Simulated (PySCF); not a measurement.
# C3H8BFO: a tour of settings, part 2 of 2

PySCF 2.14.0. Atoms count from 0.

### 4 Nuclear shieldings: BHandHLYP/aug-pcSseg-1

Job settings and geometry (Å):

```
{"job": {"kind": "nmr", "xc": "BHandHLYP", "basis": "aug-pcSseg-1", "pop": true, "scf": {"guess": "atom"}}, "charge": 0, "multiplicity": 1}
B      1.849979    -0.410076    -0.445865
O      1.208317    -0.358925     0.709315
C     -0.127704    -0.033535     0.925703
C     -0.437443     1.412544     0.554096
C     -1.080562    -1.032356     0.277659
F     -0.285799    -0.147471     2.302799
H      1.337920    -0.172769    -1.483388
H      2.978412    -0.710907    -0.369971
H      0.259882     2.070720     1.066921
H     -1.450654     1.659536     0.859202
H     -0.334700     1.544630    -0.518393
H     -0.987565    -0.980983    -0.802814
H     -0.828571    -2.035599     0.613025
H     -2.102190    -0.805281     0.569570
```

Method: GIAO BHandHLYP/aug-pcSseg-1 NMR shielding, non-relativistic, gas phase.

The program printed:

```text
final grid: 110624 points
cycle   1  E = -318.6675579493  dE =  1.591e+00  |g| = 1.057e+00  |ddm| = 5.907e+00
cycle   2  E = -318.6996187723  dE = -3.206e-02  |g| = 1.024e+00  |ddm| = 2.392e+00
cycle   3  E = -318.9024630957  dE = -2.028e-01  |g| = 1.717e-01  |ddm| = 1.369e+00
cycle   4  E = -318.9074880846  dE = -5.025e-03  |g| = 3.954e-02  |ddm| = 2.253e-01
cycle   5  E = -318.9078200696  dE = -3.320e-04  |g| = 9.412e-03  |ddm| = 6.508e-02
cycle   6  E = -318.9078352169  dE = -1.515e-05  |g| = 2.985e-03  |ddm| = 1.546e-02
cycle   7  E = -318.9078366711  dE = -1.454e-06  |g| = 6.663e-04  |ddm| = 5.827e-03
cycle   8  E = -318.9078367636  dE = -9.256e-08  |g| = 1.569e-04  |ddm| = 1.402e-03
cycle   9  E = -318.9078367693  dE = -5.664e-09  |g| = 5.768e-05  |ddm| = 3.945e-04
cycle  10  E = -318.9078367701  dE = -8.181e-10  |g| = 1.089e-05  |ddm| = 1.478e-04
converged SCF energy = -318.9078367701

GIAO shielding tensors (ppm)
atom      isotropic    diamagn.    paramagn.     s11        s22        s33       span
  0 B       59.406     204.163    -144.757     19.140     48.959    110.119     90.980
  1 O       69.763     368.006    -298.243    -63.063     33.977    238.374    301.438
  2 C       69.032     217.045    -148.013     50.526     59.563     97.008     46.482
  3 C      156.141     261.890    -105.748    137.028    145.750    185.645     48.617
  4 C      156.299     261.953    -105.654    137.459    145.745    185.695     48.236
  5 F      293.397     480.091    -186.694    188.690    327.424    364.078    175.388
  6 H       26.727      33.885      -7.158     24.696     26.250     29.234      4.538
  7 H       27.033      31.262      -4.229     26.198     26.326     28.576      2.377
  8 H       30.134      28.184       1.950     26.815     28.128     35.459      8.643
  9 H       30.177      28.911       1.266     26.650     28.441     35.439      8.789
 10 H       30.291      30.227       0.064     26.846     28.690     35.337      8.491
 11 H       30.264      30.299      -0.035     26.810     28.658     35.324      8.514
 12 H       30.142      28.258       1.885     26.818     28.118     35.491      8.673
 13 H       30.178      28.951       1.226     26.639     28.469     35.425      8.787
```

It took 30 s on 1 thread of Arm Neoverse V1, shared host; peak memory 0.85 GiB.

Shifts follow as δ = σ(reference) − σ, with reference shieldings (ppm) from runs at the same level and on the same kind of geometry: ¹H TMS 31.85, ¹³C TMS 187.1, ¹⁹F CFCl3 191.3, ¹⁷O H2O 323.7. The references are single molecules in the gas phase, so shifts against H2O, NH3, PH3, H3PO4 or CFCl3 are not on the usual liquid scales and can be off by tens of ppm. Atoms listed in one row are averaged.

```
                     atoms                                     environment  σ (ppm)  δ (ppm)
                        C2  fully substituted sp3 carbon bonded to F and O     69.0    118.1
                    C3, C4                                   methyl carbon    156.2     30.9
                    H6, H7                 hydrogen on a boron bonded to O    26.88     4.97
H8, H9, H10, H11, H12, H13                     hydrogen on a methyl carbon    30.20     1.66
                        B0                          boron bonded to O, 2 H     59.4        –
                        O1                           oxygen bonded to C, B     69.8    254.0
                        F5                       fluorine on an sp3 carbon    293.4   -102.1
```

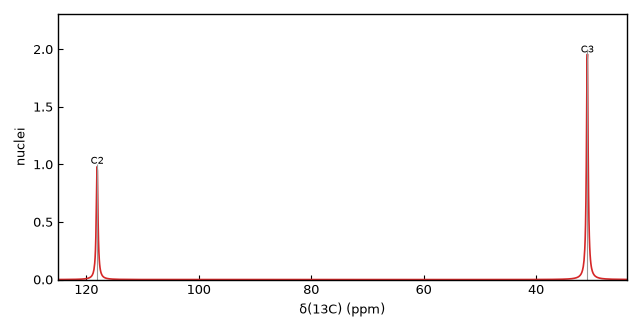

¹³C lines at the computed shifts, without couplings. Lines are broadened to a width of 0.35 ppm (Lorentzian).

Charges from the same density, by scheme (e):

```
 atoms    IAO  Hirshfeld  ESP fit
    B0   0.19       0.21     0.49
    O1  -0.38      -0.18    -0.49
    C2   0.54       0.19     0.87
C3, C4  -0.42      -0.14    -0.63
    F5  -0.36      -0.13    -0.33
```

Hirshfeld charges:

B0 0.21; O1 -0.18; C2 0.19; C3 -0.14; C4 -0.14; F5 -0.13; H6 -0.06; H7 -0.06; H8 0.05; H9 0.06; H10 0.05; H11 0.05; H12 0.05; H13 0.06

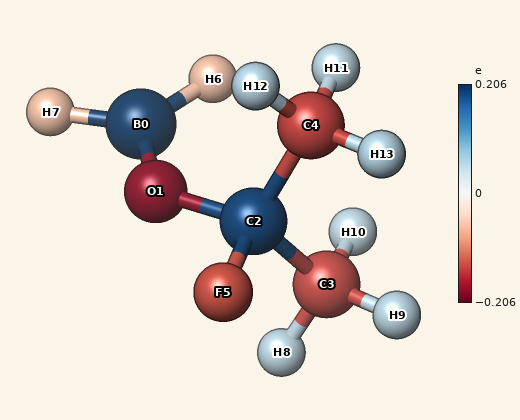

Hirshfeld charges, as colours on the atoms.

Mulliken charges and Mayer bond orders break down with diffuse functions, so they are left out here.

With diffuse functions Mulliken charges and Mayer bond orders lose their meaning; the other schemes are steadier.

### 5 J couplings: PBE0/6-311G**

Settings changed since step 4:

```diff
@@ -1,2 +1,2 @@
-{"job": {"kind": "nmr", "xc": "BHandHLYP", "basis": "aug-pcSseg-1", "pop": true, "scf": {"guess": "atom"}}, "charge": 0, "multiplicity": 1}
+{"job": {"kind": "j", "xc": "PBE0", "basis": "6-311G**", "scf": {"max_cycle": 64}}, "charge": 0, "multiplicity": 1}
 B      1.849979    -0.410076    -0.445865
```

Level: PBE0/6-311G** indirect spin-spin coupling, non-relativistic, gas phase.

The program printed:

```text
final grid: 110624 points
cycle   1  E = -318.6968704742  dE =  6.196e-01  |g| = 7.971e-01  |ddm| = 2.681e+00
cycle   2  E = -318.5835389385  dE =  1.133e-01  |g| = 1.165e+00  |ddm| = 1.158e+00
cycle   3  E = -318.8080834836  dE = -2.245e-01  |g| = 1.131e-01  |ddm| = 7.271e-01
cycle   4  E = -318.8103649411  dE = -2.281e-03  |g| = 4.377e-02  |ddm| = 8.733e-02
cycle   5  E = -318.8107027393  dE = -3.378e-04  |g| = 1.319e-02  |ddm| = 3.119e-02
cycle   6  E = -318.8107314262  dE = -2.869e-05  |g| = 3.278e-03  |ddm| = 1.005e-02
cycle   7  E = -318.8107333493  dE = -1.923e-06  |g| = 4.560e-04  |ddm| = 2.149e-03
cycle   8  E = -318.8107334005  dE = -5.118e-08  |g| = 1.211e-04  |ddm| = 5.783e-04
cycle   9  E = -318.8107334032  dE = -2.667e-09  |g| = 4.132e-05  |ddm| = 1.084e-04
cycle  10  E = -318.8107334036  dE = -3.799e-10  |g| = 5.848e-06  |ddm| = 3.549e-05
converged SCF energy = -318.8107334036

Indirect spin-spin couplings (Hz)
  i      j    bonds     total        FC       PSO       DSO        SD
  0 B    1 O    1     -6.313   -13.098     7.220    -0.120    -0.314
  0 B    2 C    2      0.695     0.887    -0.114    -0.081     0.002
  0 B    3 C    3      0.492     0.567    -0.039    -0.027    -0.010
  0 B    4 C    3      0.561     0.640    -0.043    -0.025    -0.011
  0 B    5 F    3      8.625     7.540     0.899    -0.644     0.829
  0 B    6 H    1    119.052   119.063    -1.251     0.866     0.374
  0 B    7 H    1    131.575   131.490    -1.140     0.800     0.425
  0 B   10 H    4      0.389     0.455    -0.237     0.202    -0.032
  0 B   11 H    4      0.399     0.465    -0.244     0.211    -0.033
  1 O    2 C    1     16.714    14.930     1.977    -0.193         -
  1 O    3 C    2     -1.633    -1.957     0.331    -0.007         -
  1 O    4 C    2     -1.531    -1.855     0.330    -0.006         -
  1 O    5 F    2    -55.585   -45.106    -6.373    -0.049    -4.057
  1 O    6 H    2      2.208     0.968     1.108     0.132         -
  1 O    7 H    2    -17.199   -18.305     1.041     0.065         -
  1 O    8 H    3     -1.658    -1.610     0.009    -0.056         -
  1 O    9 H    3     -3.160    -3.330    -0.091     0.260         -
  1 O   10 H    3      0.385     0.293     0.077     0.015         -
  1 O   11 H    3      0.387     0.288     0.085     0.014         -
  1 O   12 H    3     -1.596    -1.550     0.007    -0.053         -
  1 O   13 H    3     -3.132    -3.302    -0.090     0.261         -
  2 C    3 C    1     42.118    43.059    -1.248     0.307         -
  2 C    4 C    1     42.111    43.056    -1.252     0.307         -
  2 C    5 F    1   -237.730  -255.320     0.254     1.142    16.195
  2 C    6 H    3      4.412     4.385    -0.084     0.110         -
  2 C    7 H    3      9.168     9.283     0.296    -0.410         -
  2 C    8 H    2     -7.661    -7.607    -0.183     0.129         -
  2 C    9 H    2     -4.329    -4.291    -0.176     0.139         -
  2 C   10 H    2     -2.295    -2.330    -0.128     0.163         -
  2 C   11 H    2     -2.301    -2.338    -0.125     0.161         -
  2 C   12 H    2     -7.671    -7.617    -0.183     0.129         -
  2 C   13 H    2     -4.278    -4.237    -0.180     0.139         -
  3 C    4 C    2      5.626     5.811    -0.194     0.009         -
  3 C    5 F    2     23.427    26.268    -3.205     0.003     0.361
  3 C    6 H    4      0.365     0.355    -0.073     0.083         -
  3 C    7 H    4     -0.511    -0.450     0.198    -0.259         -
  3 C    8 H    1    119.294   117.506     0.970     0.818         -
  3 C    9 H    1    120.693   118.874     1.015     0.804         -
  3 C   10 H    1    116.479   114.594     1.072     0.813         -
  3 C   11 H    3      0.774     0.794    -0.043     0.024         -
  3 C   12 H    3      5.683     5.792     0.356    -0.466         -
  3 C   13 H    3      1.055     1.066    -0.048     0.037         -
  4 C    5 F    2     23.241    26.088    -3.209     0.003     0.360
  4 C    6 H    4      0.415     0.403    -0.078     0.090         -
  4 C    7 H    4     -0.505    -0.443     0.198    -0.260         -
  4 C    8 H    3      5.687     5.796     0.357    -0.466         -
  4 C    9 H    3      1.014     1.025    -0.044     0.033         -
  4 C   10 H    3      0.821     0.838    -0.047     0.029         -
  4 C   11 H    1    116.552   114.669     1.070     0.813         -
  4 C   12 H    1    119.193   117.402     0.973     0.818         -
  4 C   13 H    1    120.699   118.879     1.017     0.804         -
  5 F    6 H    4      1.916     2.441     0.829    -1.429     0.075
  5 F    7 H    4     -0.254    -0.240     1.082    -1.187     0.092
  5 F    8 H    3      5.411     6.031    -0.128     0.011    -0.503
  5 F    9 H    3      1.938     1.535     0.915     0.033    -0.545
  5 F   10 H    3     31.304    33.226     0.303    -2.025    -0.200
  5 F   11 H    3     31.212    33.129     0.305    -2.024    -0.198
  5 F   12 H    3      5.750     6.391    -0.155     0.029    -0.515
  5 F   13 H    3      1.671     1.254     0.936     0.017    -0.536
  6 H    7 H    2     13.061    13.502     1.471    -1.912         -
  6 H    9 H    5     -0.230    -0.075     0.813    -0.968         -
  6 H   10 H    5      0.210    -0.086    -1.474     1.770         -
  6 H   11 H    5      0.204    -0.103    -1.519     1.826         -
  6 H   13 H    5     -0.228    -0.075     0.808    -0.961         -
  7 H    9 H    5     -0.171     0.090     1.175    -1.436         -
  7 H   10 H    5     -0.210    -0.042     0.555    -0.723         -
  7 H   11 H    5     -0.218    -0.049     0.555    -0.723         -
  7 H   13 H    5     -0.179     0.082     1.176    -1.438         -
  8 H    9 H    2    -12.825   -12.717     2.206    -2.315         -
  8 H   10 H    2    -12.658   -12.547     2.208    -2.319         -
  8 H   12 H    4      3.283     3.608     1.665    -1.990         -
  9 H   10 H    2    -12.859   -12.727     2.272    -2.403         -
  9 H   13 H    4      0.753     0.513    -1.172     1.413         -
 10 H   11 H    4      0.703     0.497    -1.107     1.313         -
 11 H   12 H    2    -12.709   -12.599     2.203    -2.312         -
 11 H   13 H    2    -12.852   -12.720     2.270    -2.402         -
 12 H   13 H    2    -12.832   -12.723     2.206    -2.314         -
```

It took 22 s on 1 thread of Arm Neoverse V1, shared host; peak memory 0.77 GiB.

The cap on cycles was not reached: the SCF converged in 10 cycles.

This basis has no tight s functions, so the Fermi-contact terms are rough.

Key values: J(C2,F5) -237.7 Hz, J(B0,H6) 125.3 Hz, J(C3,H8) 118.8 Hz (means over like pairs).

### 6 TDDFT and polarisability: B97-2/def2-SVPD

Settings changed since step 5:

```diff
@@ -1,2 +1,2 @@
-{"job": {"kind": "j", "xc": "PBE0", "basis": "6-311G**", "scf": {"max_cycle": 64}}, "charge": 0, "multiplicity": 1}
+{"job": {"kind": "uv", "xc": "B97-2", "basis": "def2-SVPD", "nstates": 12, "ntriplets": 5, "tda": true, "max_iter": 3, "scf": {"max_cycle": 51}}, "charge": 0, "multiplicity": 1}
 B      1.849979    -0.410076    -0.445865
```

With the program's defaults for keys left out, this is: TDA B97-2/def2-SVPD, vertical, gas phase, core orbitals frozen in the response.

The program printed:

```text
final grid: 110624 points
cycle   1  E = -318.6509828205  dE =  5.339e-01  |g| = 7.637e-01  |ddm| = 5.648e+00
cycle   2  E = -318.5259089892  dE =  1.251e-01  |g| = 1.143e+00  |ddm| = 2.132e+00
cycle   3  E = -318.7595898506  dE = -2.337e-01  |g| = 1.181e-01  |ddm| = 1.247e+00
cycle   4  E = -318.7623387796  dE = -2.749e-03  |g| = 3.670e-02  |ddm| = 1.849e-01
cycle   5  E = -318.7625866713  dE = -2.479e-04  |g| = 1.328e-02  |ddm| = 4.468e-02
cycle   6  E = -318.7626179681  dE = -3.130e-05  |g| = 2.893e-03  |ddm| = 1.701e-02
cycle   7  E = -318.7626196070  dE = -1.639e-06  |g| = 4.035e-04  |ddm| = 4.615e-03
cycle   8  E = -318.7626196483  dE = -4.130e-08  |g| = 1.228e-04  |ddm| = 1.159e-03
cycle   9  E = -318.7626196512  dE = -2.984e-09  |g| = 3.910e-05  |ddm| = 2.484e-04
cycle  10  E = -318.7626196516  dE = -3.795e-10  |g| = 5.456e-06  |ddm| = 8.221e-05
converged SCF energy = -318.7626196516

Static polarisability (au): isotropic 55.875, principal 51.936 52.893 62.797

Singlet excitations
state   eV       nm        f      main configurations
  1   6.3465    195.4   0.00020   H->L 0.99
  2   7.6413    162.3   0.09632   H-1->L 0.97
  3   8.2608    150.1   0.01467   H->L+1 0.98
  4   8.7045    142.4   0.04441   H-1->L+1 0.96
  5   8.7921    141.0   0.01439   H-3->L 0.60, H-5->L 0.32
  6   8.9901    137.9   0.06135   H->L+2 0.58, H-2->L 0.38
  7   9.0887    136.4   0.02532   H-2->L 0.54, H->L+2 0.37
  8   9.1275    135.8   0.00294   H-5->L 0.61, H-3->L 0.36
  9   9.2264    134.4   0.00553   H-4->L 0.97
 10   9.4222    131.6   0.00047   H->L+3 0.95
 11   9.4451    131.3   0.01697   H->L+4 0.92
 12   9.5308    130.1   0.00006   H-1->L+2 0.92

Triplet excitations (Tamm-Dancoff, eV): 5.8585 6.7161 8.2052 8.3441 8.4791
```

It took 22 s on 1 thread of Arm Neoverse V1, shared host; peak memory 0.74 GiB.

Diagnosis: The SCF converged, but the response equations did not within 3 iterations. Cure: allow more iterations. Numbers from the part that failed are no properties of the molecule.

### 7 Outcome

What follows sums up all 2 parts.

```
                                                                        quantity                                            value
                                   largest coupling of the table (PBE0/6-311G**)                         ¹J(C,F) C2–F5, -237.7 Hz
¹³C shifts against TMS (BHandHLYP/aug-pcSseg-1, means over atoms taken as alike)                                  118.1, 30.9 ppm
 ¹H shifts against TMS (BHandHLYP/aug-pcSseg-1, means over atoms taken as alike)                                   4.97, 1.66 ppm
                                 ¹⁷O shifts against H2O (BHandHLYP/aug-pcSseg-1)                                        254.0 ppm
                               ¹⁹F shifts against CFCl3 (BHandHLYP/aug-pcSseg-1)                                       -102.1 ppm
                                        shieldings of B (BHandHLYP/aug-pcSseg-1)                                      B0 59.4 ppm
                                                   property runs in this session  5, of which 1 failed and 0 gave unsound results
```

What this shows: Single values in the summary come from the first sound run of each kind (PBE0/6-311G**; BHandHLYP/aug-pcSseg-1), which need not be the best level. In the run at PBE0/6-311G**, the largest coupling of the table is C2–F5, -237.7 Hz, of which the Fermi-contact term gives -255.3 Hz. Couplings across rotatable bonds belong to this one conformer; where others are populated, the observed values are averages. At BHandHLYP/aug-pcSseg-1: Shielding is most anisotropic at O1 (span 301 ppm, paramagnetic term -298 ppm). Couplings from bases without tight functions are rough.
